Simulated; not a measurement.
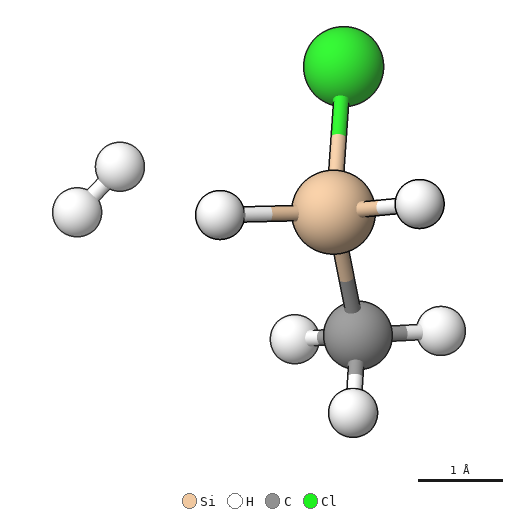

Ball-and-stick drawing of a structure. Every bond is drawn as one stick, whatever its order.

The geometry was computed by an optimisation with PBE0-D4/def2-TZVP. No frequency run is at hand to confirm it as a minimum.

Count the atoms of each element.

Answer. CH7ClSi, 10 atoms: 1 carbon, 7 hydrogen, 1 chlorine and 1 silicon. Judged by distances it falls into 2 fragments: CH5ClSi, H2.

Count the bonded pairs by element.

Answer. 3 C–H, 2 Si–H, 1 C–Si, 1 H–H, 1 Cl–Si. Sticks follow a distance rule.

What is the point group of this geometry?

Answer. C1.

How many atoms are distinct by symmetry?

Answer. 10: 1 Si, 1 H, 1 H, 1 H, 1 C, 1 H, 1 Cl, 1 H, 1 H, 1 H.

Timing: the PBE0-D4/def2-TZVP run behind this (10 atoms in its input) took 50 s on 4 threads of Arm Neoverse V1. The host was shared, and the program was a development build.
